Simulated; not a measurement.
# Si on Ta(100): change of the work function, part 2 of 6

How does Si on the bridge site change the work function of Ta(100) as the layer fills?

Plane-wave DFT, PBE, built-in PAW (the session's first sound run).

So far, work function, upper face (eV): step 2 (the clean slab) 3.77.

### Step 3. The covered slab, k-mesh 3×3×1, coverage 0.111 ML

System of this step: Si/Ta(100). The cell holds 46 atoms: 45 Ta and 1 Si. Its edges and angles: a = 9.930 Å, b = 9.930 Å, c = 26.898 Å, α = 90.0°, β = 90.0°, γ = 90.0°. Vacuum lies along c.

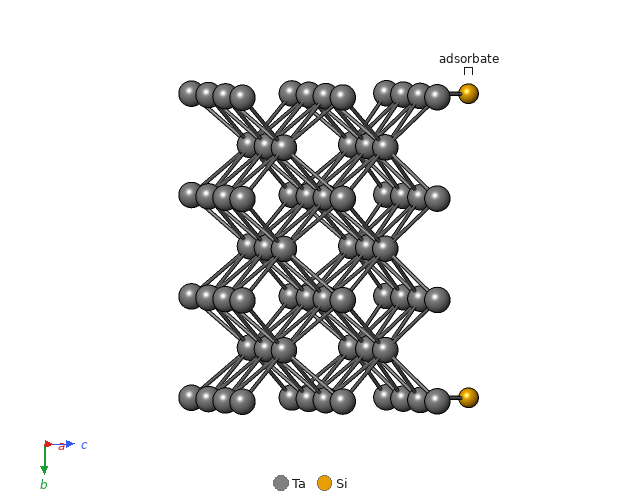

The cell of this step (tantalum grey, silicon orange). Some periodic images of atoms are drawn too.

The clean slab as it ended is repeated in the plane and the adsorbate is set on one face; the cell's size fixes the coverage, and the k-mesh shrinks with it to keep the sampling density about even. Adsorbate and upper layers relax, since the dipole depends on the height.

input.yaml reads:

```yaml
crystal:
  lattice:
    - [9.93, 0.0, 0.0]
    - [0.0, 9.93, 0.0]
    - [0.0, 0.0, 26.8978788507]
  atoms:
    - { symbol: Ta, position: [0.0, 0.0, 0.3345988749] }
    - { symbol: Ta, position: [0.1666666667, 0.1666666667, 0.3961278902] }
    - { symbol: Ta, position: [0.0, 0.0, 0.4581465184] }
    - { symbol: Ta, position: [0.1666666667, 0.1666666667, 0.5209496129] }
    - { symbol: Ta, position: [0.0, 0.0, 0.5745899974] }
    - { symbol: Ta, position: [0.0, 0.3333333333, 0.3345988749] }
    - { symbol: Ta, position: [0.1666666667, 0.5, 0.3961278902] }
    - { symbol: Ta, position: [0.0, 0.3333333333, 0.4581465184] }
    - { symbol: Ta, position: [0.1666666667, 0.5, 0.5209496129] }
    - { symbol: Ta, position: [0.0, 0.3333333333, 0.5745899974] }
    - { symbol: Ta, position: [0.0, 0.6666666667, 0.3345988749] }
    - { symbol: Ta, position: [0.1666666667, 0.8333333333, 0.3961278902] }
    - { symbol: Ta, position: [0.0, 0.6666666667, 0.4581465184] }
    - { symbol: Ta, position: [0.1666666667, 0.8333333333, 0.5209496129] }
    - { symbol: Ta, position: [0.0, 0.6666666667, 0.5745899974] }
    - { symbol: Ta, position: [0.3333333333, 0.0, 0.3345988749] }
    - { symbol: Ta, position: [0.5, 0.1666666667, 0.3961278902] }
    - { symbol: Ta, position: [0.3333333333, 0.0, 0.4581465184] }
    - { symbol: Ta, position: [0.5, 0.1666666667, 0.5209496129] }
    - { symbol: Ta, position: [0.3333333333, 0.0, 0.5745899974] }
    - { symbol: Ta, position: [0.3333333333, 0.3333333333, 0.3345988749] }
    - { symbol: Ta, position: [0.5, 0.5, 0.3961278902] }
    - { symbol: Ta, position: [0.3333333333, 0.3333333333, 0.4581465184] }
    - { symbol: Ta, position: [0.5, 0.5, 0.5209496129] }
    - { symbol: Ta, position: [0.3333333333, 0.3333333333, 0.5745899974] }
    - { symbol: Ta, position: [0.3333333333, 0.6666666667, 0.3345988749] }
    - { symbol: Ta, position: [0.5, 0.8333333333, 0.3961278902] }
    - { symbol: Ta, position: [0.3333333333, 0.6666666667, 0.4581465184] }
    - { symbol: Ta, position: [0.5, 0.8333333333, 0.5209496129] }
    - { symbol: Ta, position: [0.3333333333, 0.6666666667, 0.5745899974] }
    - { symbol: Ta, position: [0.6666666667, 0.0, 0.3345988749] }
    - { symbol: Ta, position: [0.8333333333, 0.1666666667, 0.3961278902] }
    - { symbol: Ta, position: [0.6666666667, 0.0, 0.4581465184] }
    - { symbol: Ta, position: [0.8333333333, 0.1666666667, 0.5209496129] }
    - { symbol: Ta, position: [0.6666666667, 0.0, 0.5745899974] }
    - { symbol: Ta, position: [0.6666666667, 0.3333333333, 0.3345988749] }
    - { symbol: Ta, position: [0.8333333333, 0.5, 0.3961278902] }
    - { symbol: Ta, position: [0.6666666667, 0.3333333333, 0.4581465184] }
    - { symbol: Ta, position: [0.8333333333, 0.5, 0.5209496129] }
    - { symbol: Ta, position: [0.6666666667, 0.3333333333, 0.5745899974] }
    - { symbol: Ta, position: [0.6666666667, 0.6666666667, 0.3345988749] }
    - { symbol: Ta, position: [0.8333333333, 0.8333333333, 0.3961278902] }
    - { symbol: Ta, position: [0.6666666667, 0.6666666667, 0.4581465184] }
    - { symbol: Ta, position: [0.8333333333, 0.8333333333, 0.5209496129] }
    - { symbol: Ta, position: [0.6666666667, 0.6666666667, 0.5745899974] }
    - { symbol: Si, position: [0.1666666667, 0.0, 0.6654011251] }
kpoints:
  mp_grid: { grid: [3, 3, 1] }
hamiltonian:
  xc: pbe
scf:
  occupations: { method: fermi_dirac, width: 0.1 }
  convergence: { dr2_threshold: 1.0e-08 }
efield:
  axis: 3
  dipole_correction: true
  ramp_position: 0.97
  ramp_width: 0.06
relax:
  f_tol: 0.02
  max_steps: 60
  constraints:
    - { sites: [0, 1, 5, 6, 10, 11, 15, 16, 20, 21, 25, 26, 30, 31, 35, 36, 40, 41] }
output:
  bader: true
  write_potential: true
  write_density: true
  volumetric_format: npy
```

Command:

```console
dft run input.yaml --threads 4 --pin off --max-ram 12288MiB --backend cpu --events-out ev --progress --plain --runs-dir out
```

Numbers of over 12 decimals in the logs are rounded to 6 here.

What it wrote:

```text
[...]
Crystal: 46 atoms, lattice volume = 2652.263 Å³
Basis set: ecut = 420 eV, 51781 PW (Γ), exchange–correlation on 144×144×360 points (8 copies of the dense FFT grid, shifted against one another)
Bands: 354, of which v1, the nominal top of the filled ones, is band 295 counted from 1 (294 counted from 0)
Symmetry: 4 space group operations
[...]
k-points: 4 of 9
[...]
SCF iter   1: F=—  HF=-447554.900139 eV  |F-HF|=—  |Δ(HF+E_count)|=         —  Δρ=7.50e-3  dr2=2.12e1  ethr=1.77e-3  p=-0.204 e·Å  D=-1.39e-2 V/Å  ΔV_dip=0.37 eV  dr2_dipole=5.31e-1  V_vac-E_F(+/−)=4.42/4.05 eV  ⟨swp⟩=13.0  Hψ=7617  notcnv=0
[...]
SCF iter  10: F=-447554.065877 eV  HF=-447554.065877 eV  |F-HF|=8.32e-9  |Δ(HF+E_count)|=   6.72e-8  Δρ=2.98e-7  dr2=5.36e-9  ethr=1.70e-12  p=-0.116 e·Å  D=-7.93e-3 V/Å  ΔV_dip=0.21 eV  dr2_dipole=9.69e-10  V_vac-E_F(+/−)=4.18/3.97 eV  ⟨swp⟩=11.5  Hψ=10396  notcnv=0
SCF 1 converged in 10 iterations: F = -447554.065877 eV  dr2 = 5.36e-9
[...]
relax step   1: F+E_penalty+E_count = -447554.06587670 eV  Δ(F+E_penalty+E_count) = +0.000e0 eV  max|allowed force component| = 2.196e0 eV/Å  Δτ_max = 0.0000 Å  (10 SCF iters, accepted)
[...]
SCF iter  10: F=-447554.730310 eV  HF=-447554.730310 eV  |F-HF|=2.39e-9  |Δ(HF+E_count)|=   2.32e-8  Δρ=2.00e-7  dr2=3.57e-9  ethr=1.70e-12  p=-0.115 e·Å  D=-7.85e-3 V/Å  ΔV_dip=0.21 eV  dr2_dipole=1.37e-10  V_vac-E_F(+/−)=4.18/3.97 eV  ⟨swp⟩=11.0  Hψ=10111  notcnv=0
SCF 2 converged in 10 iterations: F = -447554.730310 eV  dr2 = 3.57e-9
[...]
relax step   2: F+E_penalty+E_count = -447554.73031005 eV  Δ(F+E_penalty+E_count) = -6.644e-1 eV  max|allowed force component| = 1.683e0 eV/Å  Δτ_max = 0.1948 Å  (10 SCF iters, accepted)
SCF iter   1: F=—  HF=-447555.086603 eV  |F-HF|=—  |Δ(HF+E_count)|=         —  Δρ=2.77e-3  dr2=1.61e0  ethr=1.46e-3  p=-0.115 e·Å  D=-7.85e-3 V/Å  ΔV_dip=0.21 eV  dr2_dipole=2.29e-1  V_vac-E_F(+/−)=4.19/3.98 eV  ⟨swp⟩=5.8  Hψ=2716  notcnv=0
[...]
SCF iter   9: F=-447554.984387 eV  HF=-447554.984387 eV  |F-HF|=1.21e-8  |Δ(HF+E_count)|=   7.13e-8  Δρ=2.54e-7  dr2=5.26e-9  ethr=1.70e-12  p=-0.091 e·Å  D=-6.18e-3 V/Å  ΔV_dip=0.17 eV  dr2_dipole=2.31e-10  V_vac-E_F(+/−)=4.14/3.97 eV  ⟨swp⟩=11.0  Hψ=10253  notcnv=0
SCF 3 converged in 9 iterations: F = -447554.984387 eV  dr2 = 5.26e-9
relax step   3: F+E_penalty+E_count = -447554.98438730 eV  Δ(F+E_penalty+E_count) = -2.541e-1 eV  max|allowed force component| = 3.968e-1 eV/Å  Δτ_max = 0.1964 Å  (9 SCF iters, accepted)
[...]
relax step   4: F+E_penalty+E_count = -447555.10853551 eV  Δ(F+E_penalty+E_count) = -1.241e-1 eV  max|allowed force component| = 3.716e-1 eV/Å  Δτ_max = 0.1946 Å  (9 SCF iters, accepted)
[...]
relax step   5: F+E_penalty+E_count = -447555.22437855 eV  Δ(F+E_penalty+E_count) = -1.158e-1 eV  max|allowed force component| = 3.355e-1 eV/Å  Δτ_max = 0.1933 Å  (10 SCF iters, accepted)
[...]
relax step   6: F+E_penalty+E_count = -447555.25164501 eV  Δ(F+E_penalty+E_count) = -2.727e-2 eV  max|allowed force component| = 2.063e-1 eV/Å  Δτ_max = 0.1950 Å  (9 SCF iters, accepted)
[...]
relax step   7: F+E_penalty+E_count = -447555.26080872 eV  Δ(F+E_penalty+E_count) = -9.164e-3 eV  max|allowed force component| = 4.887e-2 eV/Å  Δτ_max = 0.0520 Å  (8 SCF iters, accepted)
[...]
relax step   8: F+E_penalty+E_count = -447555.26189813 eV  Δ(F+E_penalty+E_count) = -1.089e-3 eV  max|allowed force component| = 2.380e-2 eV/Å  Δτ_max = 0.0069 Å  (7 SCF iters, accepted)
SCF iter   1: F=—  HF=-447555.261115 eV  |F-HF|=—  |Δ(HF+E_count)|=         —  Δρ=1.39e-4  dr2=1.49e-3  ethr=6.70e-6  p=-0.006 e·Å  D=-4.07e-4 V/Å  ΔV_dip=0.01 eV  dr2_dipole=1.22e-6  V_vac-E_F(+/−)=3.98/3.97 eV  ⟨swp⟩=2.0  Hψ=1923  notcnv=0
[...]
SCF iter   6: F=-447555.262074 eV  HF=-447555.262074 eV  |F-HF|=3.11e-8  |Δ(HF+E_count)|=   1.17e-7  Δρ=3.96e-7  dr2=6.22e-9  ethr=1.70e-12  p=-0.005 e·Å  D=-3.68e-4 V/Å  ΔV_dip=0.01 eV  dr2_dipole=9.81e-12  V_vac-E_F(+/−)=3.98/3.97 eV  ⟨swp⟩=11.2  Hψ=10575  notcnv=0
SCF 9 converged in 6 iterations: F = -447555.262074 eV  dr2 = 6.22e-9
relax step   9: F+E_penalty+E_count = -447555.26207406 eV  Δ(F+E_penalty+E_count) = -1.759e-4 eV  max|allowed force component| = 1.663e-2 eV/Å  Δτ_max = 0.0042 Å  (6 SCF iters, accepted)
NSCF: frozen V_eff on 4 k-points
[...]
SCF converged after 6 iterations
Free energy (F): -447555.262074 eV
[...]
Internal energy: -447553.707103 eV  (E = F + TS)
E sigma→0 (E₀):  -447554.484589 eV
Entropy (-TS):   -1.554971 eV (-33.804 meV/atom)
Fermi energy:    3.250196 eV
Dipole field:    D = -0.000367 V/Å  (p = -0.005375 e·Å, saw-weighted, corrected)
Work function:   Φ+ = 3.9769 eV   Φ− = 3.9670 eV
[...]
--- Forces (eV/Å), atoms counted from 1 ---
  atom   1  Ta     0.00600405     0.00000000     1.33870762
  atom   2  Ta     0.00000000     0.04471948    -1.22322103
  atom   3  Ta     0.00071400     0.00000000     0.00777105
  atom   4  Ta     0.00000000     0.01119241    -0.01395865
  atom   5  Ta    -0.01662864     0.00000000     0.00745351
  atom   6  Ta    -0.01477602    -0.00137371     1.38352417
  atom   7  Ta     0.00000000     0.00000000    -1.23766448
  atom   8  Ta    -0.00083394     0.00150170    -0.00252261
  atom   9  Ta     0.00000000     0.00000000     0.00101058
  atom  10  Ta    -0.00149145     0.00424976     0.00037905
  atom  11  Ta    -0.01477602     0.00137371     1.38352417
  atom  12  Ta     0.00000000    -0.04471948    -1.22322103
  atom  13  Ta    -0.00083394    -0.00150170    -0.00252261
  atom  14  Ta     0.00000000    -0.01119241    -0.01395865
  atom  15  Ta    -0.00149145    -0.00424976     0.00037905
  atom  16  Ta    -0.00600405     0.00000000     1.33870762
  atom  17  Ta    -0.13279513     0.03806972    -1.42612870
  atom  18  Ta    -0.00071400     0.00000000     0.00777105
  atom  19  Ta    -0.00241815    -0.00301474    -0.00249490
  atom  20  Ta     0.01662864     0.00000000     0.00745351
  atom  21  Ta     0.01477602    -0.00137371     1.38352417
  atom  22  Ta    -0.15224001     0.00000000    -1.40089702
  atom  23  Ta     0.00083394     0.00150170    -0.00252261
  atom  24  Ta    -0.00155051     0.00000000     0.00055454
  atom  25  Ta     0.00149145     0.00424976     0.00037905
  atom  26  Ta     0.01477602     0.00137371     1.38352417
  atom  27  Ta    -0.13279513    -0.03806972    -1.42612870
  atom  28  Ta     0.00083394    -0.00150170    -0.00252261
  atom  29  Ta    -0.00241815     0.00301474    -0.00249490
  atom  30  Ta     0.00149145    -0.00424976     0.00037905
  atom  31  Ta     0.00000000     0.00000000     1.31839854
  atom  32  Ta     0.13279513     0.03806972    -1.42612870
  atom  33  Ta     0.00000000     0.00000000     0.00675870
  atom  34  Ta     0.00241815    -0.00301474    -0.00249490
  atom  35  Ta     0.00000000     0.00000000    -0.00056302
  atom  36  Ta     0.00000000     0.01582428     1.33208606
  atom  37  Ta     0.15224001     0.00000000    -1.40089702
  atom  38  Ta     0.00000000    -0.00019952    -0.00040278
  atom  39  Ta     0.00155051     0.00000000     0.00055454
  atom  40  Ta     0.00000000     0.00096854    -0.00111474
  atom  41  Ta     0.00000000    -0.01582428     1.33208606
  atom  42  Ta     0.13279513    -0.03806972    -1.42612870
  atom  43  Ta     0.00000000     0.00019952    -0.00040278
  atom  44  Ta     0.00241815     0.00301474    -0.00249490
  atom  45  Ta     0.00000000    -0.00096854    -0.00111474
  atom  46  Si     0.00000000     0.00000000     0.00710168
  max |Σ_I F_I| component: 2.72e-5 eV/Å
--- Band table (eV) ---
  k-point 0: bands = [... 291 lower, 3.1494, 3.2112, 3.2213, 3.2252, 3.2485, 3.2878, 3.3048, 3.4098, ... 55 higher]
  k-point 1: bands = [... 291 lower, 3.0178, 3.0562, 3.1534, 3.2957, 3.3032, 3.3578, 3.4006, 3.4209, ... 55 higher]
  k-point 2: bands = [... 291 lower, 2.9788, 3.0184, 3.1149, 3.2048, 3.3102, 3.3120, 3.4039, 3.4491, ... 55 higher]
  k-point 3: bands = [... 291 lower, 3.1931, 3.2043, 3.2494, 3.2768, 3.2833, 3.3380, 3.3840, 3.4457, ... 55 higher]
--- Relaxed structure (9 steps of the walk, 9 accepted, 0 SCFs on fresh bases) ---
  F+E_penalty+E_count = -447555.26207406 eV   max|allowed force component| = 1.663e-2 eV/Å
  atoms:
    - { symbol: Ta, position: [1.666665959832375e-11, 0.0, 0.334599] }
    - { symbol: Ta, position: [0.166667, 0.1666666667, 0.3961278902] }
    - { symbol: Ta, position: [0.00195343, 0.0, 0.458186] }
    - { symbol: Ta, position: [0.166667, 0.161350, 0.524989] }
    - { symbol: Ta, position: [-0.034234, 0.0, 0.576571] }
    - { symbol: Ta, position: [1.666665959832375e-11, 0.3333333333, 0.334599] }
    - { symbol: Ta, position: [0.166667, 0.5, 0.3961278902] }
    - { symbol: Ta, position: [0.00203867, 0.333399, 0.458748] }
    - { symbol: Ta, position: [0.166667, 0.5, 0.523035] }
    - { symbol: Ta, position: [-0.00334879, 0.328661, 0.574914] }
    - { symbol: Ta, position: [1.666665959832375e-11, 0.6666666667, 0.334599] }
    - { symbol: Ta, position: [0.166667, 0.833333, 0.3961278902] }
    - { symbol: Ta, position: [0.00203867, 0.666601, 0.458748] }
    - { symbol: Ta, position: [0.166667, 0.838650, 0.524989] }
    - { symbol: Ta, position: [-0.00334879, 0.671339, 0.574914] }
    - { symbol: Ta, position: [0.333333, 0.0, 0.334599] }
    - { symbol: Ta, position: [0.500000, 0.1666666667, 0.3961278902] }
    - { symbol: Ta, position: [0.331380, 0.0, 0.458186] }
    - { symbol: Ta, position: [0.503832, 0.170661, 0.518481] }
    - { symbol: Ta, position: [0.367567, 0.0, 0.576571] }
    - { symbol: Ta, position: [0.333333, 0.3333333333, 0.334599] }
    - { symbol: Ta, position: [0.500000, 0.5, 0.3961278902] }
    - { symbol: Ta, position: [0.331295, 0.333399, 0.458748] }
    - { symbol: Ta, position: [0.498701, 0.5, 0.521357] }
    - { symbol: Ta, position: [0.336682, 0.328661, 0.574914] }
    - { symbol: Ta, position: [0.333333, 0.6666666667, 0.334599] }
    - { symbol: Ta, position: [0.500000, 0.833333, 0.3961278902] }
    - { symbol: Ta, position: [0.331295, 0.666601, 0.458748] }
    - { symbol: Ta, position: [0.503832, 0.829339, 0.518481] }
    - { symbol: Ta, position: [0.336682, 0.671339, 0.574914] }
    - { symbol: Ta, position: [0.666667, 0.0, 0.334599] }
    - { symbol: Ta, position: [0.833333, 0.1666666667, 0.3961278902] }
    - { symbol: Ta, position: [0.666667, 0.0, 0.456200] }
    - { symbol: Ta, position: [0.829501, 0.170661, 0.518481] }
    - { symbol: Ta, position: [0.666667, 0.0, 0.575591] }
    - { symbol: Ta, position: [0.666667, 0.3333333333, 0.334599] }
    - { symbol: Ta, position: [0.833333, 0.5, 0.3961278902] }
    - { symbol: Ta, position: [0.666667, 0.334906, 0.457256] }
    - { symbol: Ta, position: [0.834632, 0.5, 0.521357] }
    - { symbol: Ta, position: [0.666667, 0.333477, 0.574865] }
    - { symbol: Ta, position: [0.666667, 0.6666666667, 0.334599] }
    - { symbol: Ta, position: [0.833333, 0.833333, 0.3961278902] }
    - { symbol: Ta, position: [0.666667, 0.665094, 0.457256] }
    - { symbol: Ta, position: [0.829501, 0.829339, 0.518481] }
    - { symbol: Ta, position: [0.666667, 0.666523, 0.574865] }
    - { symbol: Si, position: [0.166667, 0.0, 0.631293] }
--- Bader charges: 46 sites ---
  site symbol  charge [e]  shift [e]
     0     Ta     -0.1277     0.0000
     1     Ta      0.0450     0.0000
     2     Ta      0.1475     0.0000
     3     Ta      0.1724     0.0000
     4     Ta      0.0078     0.0011
     5     Ta     -0.1248     0.0000
     6     Ta      0.0597     0.0000
     7     Ta      0.1614     0.0000
     8     Ta      0.0289     0.0000
     9     Ta     -0.0831     0.0000
    10     Ta     -0.1247     0.0000
    11     Ta      0.0450     0.0000
    12     Ta      0.1614     0.0000
    13     Ta      0.1723     0.0000
    14     Ta     -0.0830     0.0000
    15     Ta     -0.1277     0.0000
    16     Ta      0.0688     0.0000
    17     Ta      0.1475     0.0000
    18     Ta      0.0013     0.0001
    19     Ta      0.0078     0.0011
    20     Ta     -0.1248     0.0000
    21     Ta      0.0571     0.0000
    22     Ta      0.1613     0.0000
    23     Ta      0.0348     0.0000
    24     Ta     -0.0831     0.0000
    25     Ta     -0.1248     0.0000
    26     Ta      0.0689     0.0000
    27     Ta      0.1614     0.0000
    28     Ta      0.0012     0.0001
    29     Ta     -0.0831     0.0000
    30     Ta     -0.1320     0.0000
    31     Ta      0.0688     0.0000
    32     Ta      0.1323     0.0000
    33     Ta      0.0012     0.0001
    34     Ta     -0.1337     0.0000
    35     Ta     -0.1328     0.0000
    36     Ta      0.0571     0.0000
    37     Ta      0.1503     0.0000
    38     Ta      0.0348     0.0000
    39     Ta     -0.0998     0.0000
    40     Ta     -0.1328     0.0000
    41     Ta      0.0688     0.0000
    42     Ta      0.1503     0.0000
    43     Ta      0.0013     0.0001
    44     Ta     -0.0998     0.0000
    45     Si     -0.5587     0.0020
  estimated error of the sums over rays = 9.6e-4 e
```

Wall time 34 min (4 threads of Arm Neoverse V1, shared host); peak memory 8.8 GiB.

Relaxation path:

```csv
step,energy less that of the first step (eV),largest force component (eV/Å)
1,0.0000,2.1956
2,-0.6644,1.6829
3,-0.9185,0.3968
4,-1.0427,0.3716
5,-1.1585,0.3355
6,-1.1858,0.2063
7,-1.1949,0.0489
8,-1.1960,0.0238
9,-1.1962,0.0166
```

The run keeps the 4 symmetry operations that it works with, so distortions that break them were not tested.

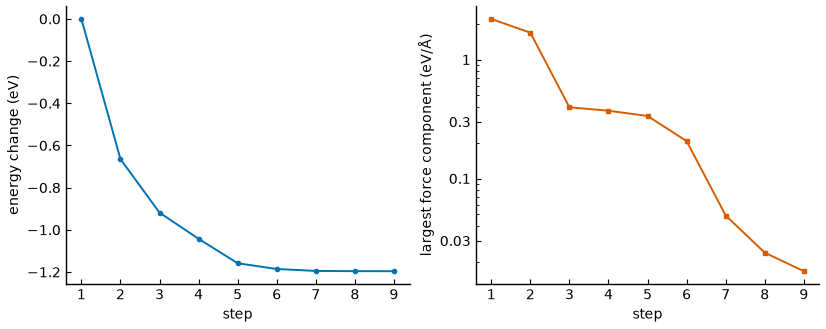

Energy and largest force along the relaxation.

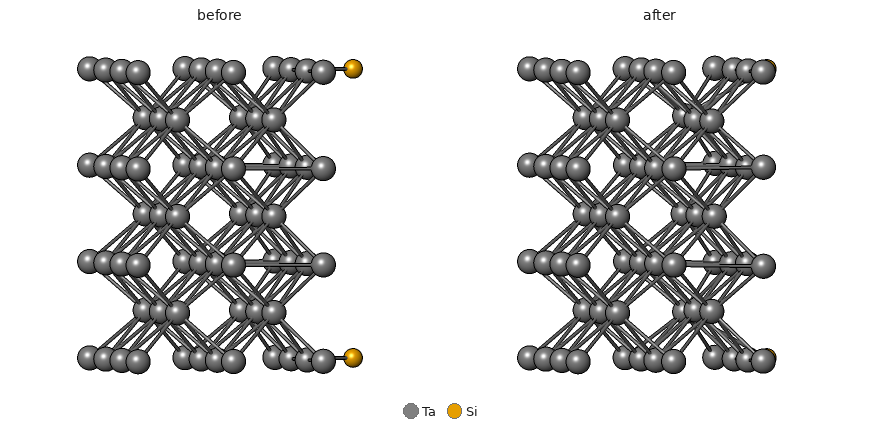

Before and after, at one scale.

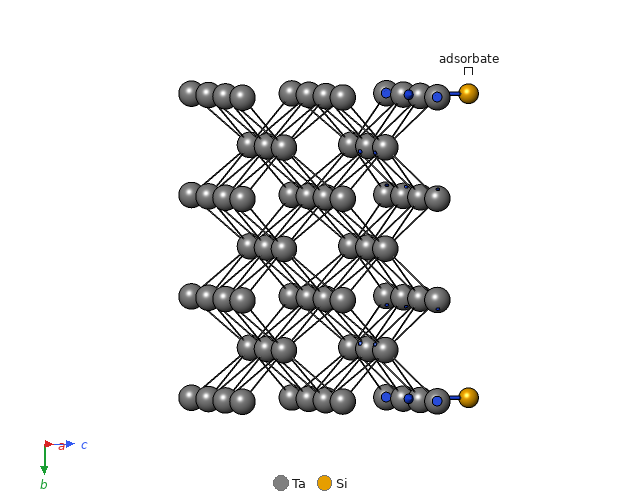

Displacements in the relaxation, exaggerated; the longest in the cell stands for 0.92 Å. Some periodic images of atoms are drawn too.

The atoms that moved most (Å):

```csv
atom,dx,dy,dz,length
Si46,0.000,0.000,-0.917,0.917
Ta5,-0.340,0.000,0.053,0.344
Ta20,0.340,0.000,0.053,0.344
Ta14,0.000,0.053,0.109,0.121
Ta4,0.000,-0.053,0.109,0.121
Ta29,0.038,-0.040,-0.066,0.086
Ta44,-0.038,-0.040,-0.066,0.086
Ta19,0.038,0.040,-0.066,0.086
```

Numbers from this step:

```yaml
energy_at_zero_smearing: -447554.4846 eV
work_function_upper_face: 3.977 eV
dipole_along_the_normal: -0.005375 e·Å
```

Running mean over 1.655 Å of the planar mean; the ramp of the sawtooth is left out. The electron's electrostatic potential energy less the Fermi level by z:

```csv
z (Å),electron's electrostatic potential energy less the Fermi level (eV)
4,3.97
5,3.95
6,3.84
7,2.98
8,-2.61
9,-9.79
10,-10.2
11,-10.1
12,-10.1
13,-9.78
14,-10.6
15,-11.8
16,-7.38
17,0.546
18,3.25
19,3.90
20,3.97
21,3.98
22,3.98
23,3.98
```

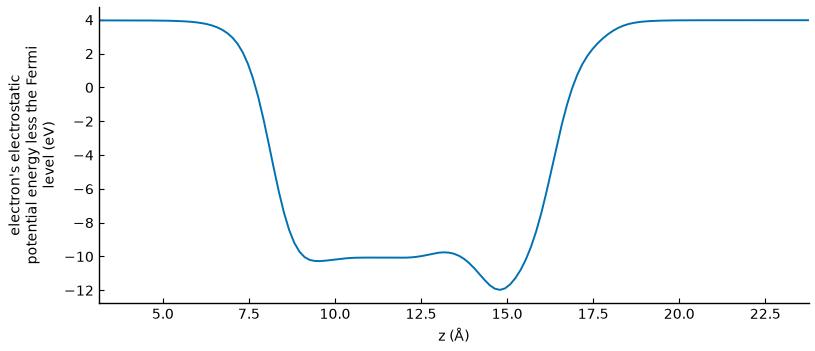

Electron's electrostatic potential energy less the Fermi level against z.

The relaxation took 9 steps and lowered the energy by 1.2 eV; the largest force on the free atoms ends at 0.017 eV/Å.

The covered face has 3.98 eV, +0.21 eV against the clean one; the bare back face has moved by +0.00 eV, a measure of how thin the slab is.

[end of part 2 of 6]

[Logs are printed without paths, hosts, clocks, repeated set-up lines and the standing remarks that a program may print on its own settings, such as how far it seeks lower states.]

[Hosts, paths, dates, database ids (printed as entryN), source tags and the programs' standing remarks are cut or masked in the printed files.]

[Maps of the electrostatic potential energy from the program leave out the sawtooth potential of an applied field or a dipole correction, so their vacuum need not be flat; planar profiles and work functions include it.]
